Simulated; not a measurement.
**Run report: Cn, atomic calculation**

- system: a free Cn atom in the configuration [Rn] 5f14 6d10 7s2.
- method: scalar-relativistic Kohn-Sham, exchange-only LDA, spin-polarised, spherical densities, point nucleus (the in-house radial solver)

**Input file**
```
Z 112
configuration [Rn] 5f14 6d10 7s2 7p0 6f0
relativity scalar-relativistic
functional lda,
spin polarised
nucleus point
c 137.035999084
```

Energies in input and log are in hartree, lengths in bohr.

**The program's output**
```
1s      1   1.0000       -7116.47907774
2s      1   1.0000       -1449.18210817
2p      1   3.0000       -1079.36175196
3s      1   1.0000        -387.78064000
3p      1   3.0000        -289.38245005
3d      1   5.0000        -231.53213861
4s      1   1.0000        -110.44771734
4p      1   3.0000         -78.71269007
4d      1   5.0000         -56.72010389
4f      1   7.0000         -36.28053576
5s      1   1.0000         -28.47817699
5p      1   3.0000         -17.91957736
5d      1   5.0000          -9.91637353
5f      1   7.0000          -2.60828857
6s      1   1.0000          -5.01523177
6p      1   3.0000          -2.20366185
6d      1   5.0000          -0.25525429
7s      1   1.0000          -0.31365465
7p      1   0.0000          -0.00984865
6f      1   0.0000           0.00027128
1s      2   1.0000       -7116.47907774
2s      2   1.0000       -1449.18210817
2p      2   3.0000       -1079.36175196
3s      2   1.0000        -387.78064000
3p      2   3.0000        -289.38245005
3d      2   5.0000        -231.53213861
4s      2   1.0000        -110.44771734
4p      2   3.0000         -78.71269007
4d      2   5.0000         -56.72010389
4f      2   7.0000         -36.28053576
5s      2   1.0000         -28.47817699
5p      2   3.0000         -17.91957736
5d      2   5.0000          -9.91637353
5f      2   7.0000          -2.60828857
6s      2   1.0000          -5.01523177
6p      2   3.0000          -2.20366185
6d      2   5.0000          -0.25525429
7s      2   1.0000          -0.31365465
7p      2   0.0000          -0.00984865
6f      2   0.0000           0.00027128
Etot -47034.82499866698
Ekin 63502.3573651479
Encl -126609.03080501594
Eh 16721.97892401208
Exc -650.1304828110322
err 5.225829343772007e-10
it 15
```

**Orbitals**

| orbital | occupation | energy (eV) | ⟨r⟩ (bohr) | outer maximum (bohr) |
| --- | --- | --- | --- | --- |
| 1s up | 1 | −193649.3 | 0.009719 | 0.00519 |
| 1s down | 1 | −193649.3 | 0.009719 | 0.00519 |
| 2s up | 1 | −39434.3 | 0.04091 | 0.0340 |
| 2s down | 1 | −39434.3 | 0.04091 | 0.0340 |
| 2p up | 3 | −29370.9 | 0.04157 | 0.0319 |
| 2p down | 3 | −29370.9 | 0.04157 | 0.0319 |
| 3s up | 1 | −10552.0 | 0.1070 | 0.0988 |
| 3s down | 1 | −10552.0 | 0.1070 | 0.0988 |
| 3p up | 3 | −7874.5 | 0.1173 | 0.108 |
| 3p down | 3 | −7874.5 | 0.1173 | 0.108 |
| 3d up | 5 | −6300.3 | 0.1083 | 0.0895 |
| 3d down | 5 | −6300.3 | 0.1083 | 0.0895 |
| 4s up | 1 | −3005.4 | 0.2285 | 0.219 |
| 4s down | 1 | −3005.4 | 0.2285 | 0.219 |
| 4p up | 3 | −2141.9 | 0.2580 | 0.247 |
| 4p down | 3 | −2141.9 | 0.2580 | 0.247 |
| 4d up | 5 | −1543.4 | 0.2664 | 0.250 |
| 4d down | 5 | −1543.4 | 0.2664 | 0.250 |
| 4f up | 7 | −987.244 | 0.2529 | 0.210 |
| 4f down | 7 | −987.244 | 0.2529 | 0.210 |
| 5s up | 1 | −774.931 | 0.4508 | 0.437 |
| 5s down | 1 | −774.931 | 0.4508 | 0.437 |
| 5p up | 3 | −487.617 | 0.5247 | 0.503 |
| 5p down | 3 | −487.617 | 0.5247 | 0.503 |
| 5d up | 5 | −269.838 | 0.5924 | 0.554 |
| 5d down | 5 | −269.838 | 0.5924 | 0.554 |
| 6s up | 1 | −136.471 | 0.9222 | 0.867 |
| 6s down | 1 | −136.471 | 0.9222 | 0.867 |
| 5f up | 7 | −70.975 | 0.7103 | 0.613 |
| 5f down | 7 | −70.975 | 0.7103 | 0.613 |
| 6p up | 3 | −59.965 | 1.166 | 1.06 |
| 6p down | 3 | −59.965 | 1.166 | 1.06 |
| 7s up | 1 | −8.535 | 2.463 | 2.06 |
| 7s down | 1 | −8.535 | 2.463 | 2.06 |
| 6d up | 5 | −6.946 | 1.766 | 1.39 |
| 6d down | 5 | −6.946 | 1.766 | 1.39 |
| 7p up | 0 | −0.268 | 5.619 | 3.63 |
| 7p down | 0 | −0.268 | 5.619 | 3.63 |

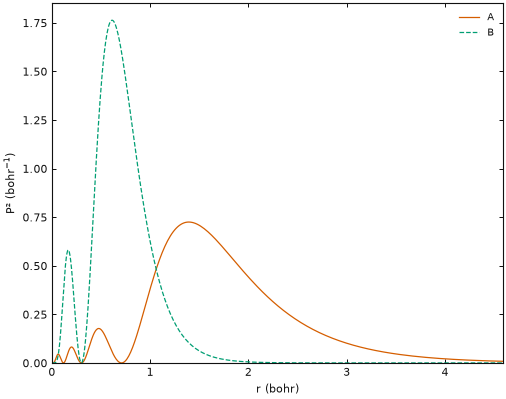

*The radial probability densities P² of 5f and 6d.*

A is 6d; B is 5f. 5f: outer maximum at 0.613 bohr, ⟨r⟩ = 0.710 bohr, 1 node, eigenvalue −71.0 eV; 6d: outer maximum at 1.39 bohr, ⟨r⟩ = 1.77 bohr, 3 nodes, eigenvalue −6.95 eV.

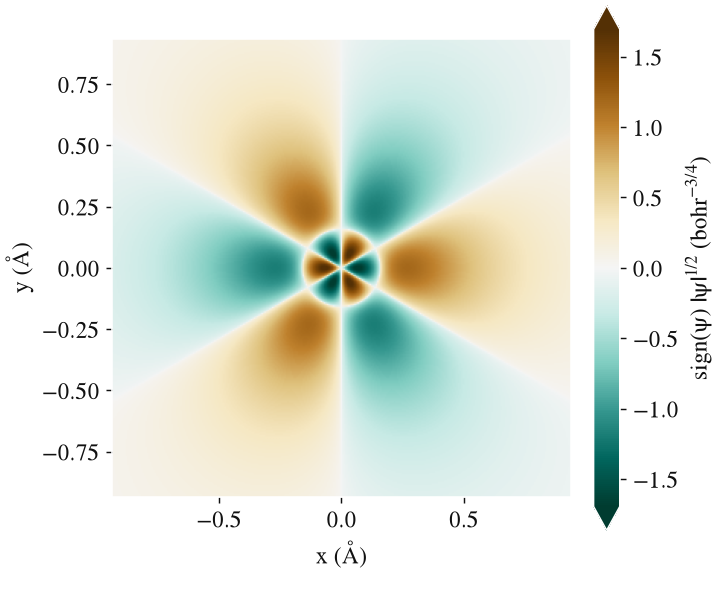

*The 5f(x(x²−3y²)) orbital. The radial function comes from the spherical calculation and is multiplied by a real spherical harmonic; the overall sign is chosen so that the largest lobe of P(r) is positive; at the scalar-relativistic level it is the large component. In the xy plane through the nucleus, the colour gives the signed square root of ψ. (1 bohr = 0.529 Å.)*

It has three nodal planes that hold the z axis and 1 radial node, at r = 0.301 bohr. The outermost maximum of P² lies at 0.613 bohr, ⟨r⟩ = 0.710 bohr, 90 % of the charge lies within 1.07 bohr, and the eigenvalue is −71.0 eV, with 14 electrons in the shell.

**Key numbers**

```tsv
quantity	value
outcome	converged
total energy	−47034.8250 hartree
kinetic energy	63502.3574 hartree
electron–nucleus energy	−126609.0308 hartree
Hartree energy	16721.9789 hartree
exchange–correlation energy	−650.130483 hartree
radius at density 0.001 e/bohr³	4.33 bohr
SCF iterations	15
hardware	1 CPU thread, shared host
```

Cost: the run behind this took 0.49 s on one thread (processor not recorded).
